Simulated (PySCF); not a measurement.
Excited-state calculation, with input and output: C2H8Sn

The run: excited-state calculation of C2H8Sn. Method and program: TDDFT (SVWN5)/ANO-RCC-VDZ, RKS, sfX2C (PySCF 2.14.0).

The geometry comes from this level: PBE0-D4/def2-TZVP.

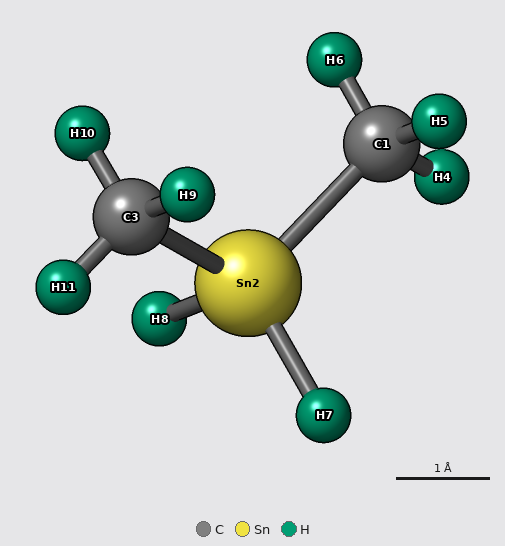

The structure (ball-and-stick view, seen at a tilt; atoms are numbered from 1 in the order of the input). Sticks mark near contacts.

Input (input.py):
```python
from pyscf import gto, dft, tdscf

mol = gto.M(
    atom=[
    ('C', (-1.307400, 1.130300, -0.468000)),
    ('Sn', (-0.265100, -0.733200, -0.293100)),
    ('C', (1.579900, -0.440400, 0.755600)),
    ('H', (-2.247700, 0.990800, -1.001600)),
    ('H', (-0.696200, 1.849300, -1.014700)),
    ('H', (-1.521700, 1.532000, 0.522900)),
    ('H', (0.054000, -1.363500, -1.855300)),
    ('H', (-1.238300, -1.860000, 0.557000)),
    ('H', (2.206000, 0.271600, 0.216700)),
    ('H', (1.382900, -0.050200, 1.754700)),
    ('H', (2.118800, -1.383600, 0.846500)),
],
    basis='ano-rcc-vdz',
    max_memory=1860,
    charge=0,
    verbose=3,
)

mf = dft.RKS(mol)
mf.xc = 'svwn'
mf = mf.sfx2c1e()
mf.grids.level = 4
mf.conv_tol = 1e-10
mf.kernel()
if not mf.converged:
    mf = mf.newton().run(mf.mo_coeff, mf.mo_occ)

etot = mf.e_tot
print('E(%s) = %.9f' % ('SVWN5', etot))

td = tdscf.TDDFT(mf)
td.nstates = 3
td.kernel()
td.analyze()
roots = td.e * 27.211386
osc = td.oscillator_strength()
print('state   eV      nm      f')
for i, (w, f) in enumerate(zip(roots, osc), 1):
    print('%3d %9.4f %8.1f %9.5f' % (i, w, 1239.842 / w, f))
```

Launch command:
```bash
OMP_NUM_THREADS=1 python input.py
```

The program's output:
```
converged SCF energy = -6250.69997223119
E(SVWN5) = -6250.699972231
Excitation energies (eV)
[6.74106486 6.94594129 7.13123378]

** Singlet excitation energies and oscillator strengths **
state   eV      nm      f
  1    6.7411    183.9   0.04103
  2    6.9459    178.5   0.00127
  3    7.1312    173.9   0.00863
```

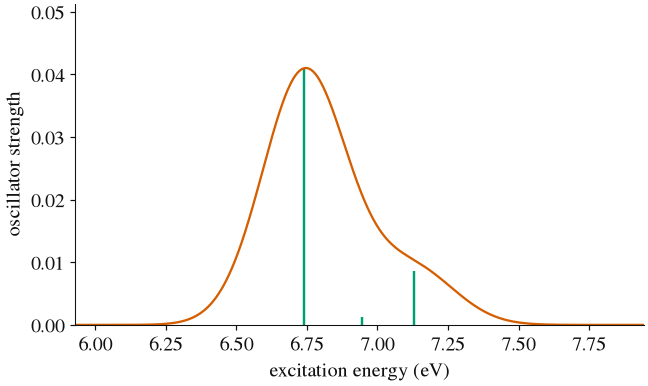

Computed excitations as sticks (degenerate states added up, dark ones marked on the axis), with a Gaussian envelope of 0.35 eV full width at half maximum, scaled to the tallest. Of the 3 states the lowest lies at 6.74 eV (f = 0.041); the strongest line is at 6.74 eV, or 184 nm (f = 0.041).

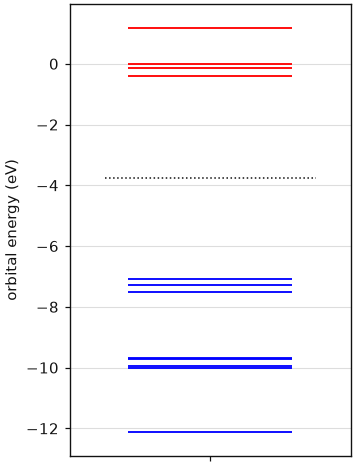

Orbital energies near the frontier; the dotted line parts filled from empty levels, and levels within 0.02 eV of each other stand side by side. Highest filled −7.08 eV, lowest empty −0.42 eV, 6.66 eV apart.

Key numbers:

```tsv
quantity	value
outcome	converged
total energy	−6250.699972 hartree
basis functions	65
HOMO	−7.08 eV
LUMO	−0.42 eV
dipole moment	0.87 D
lowest excitation	6.74 eV
hardware	1 thread of Arm Neoverse V1, 24 GiB of memory available, shared host
wall time	78 s
peak memory	0.24 GiB
```
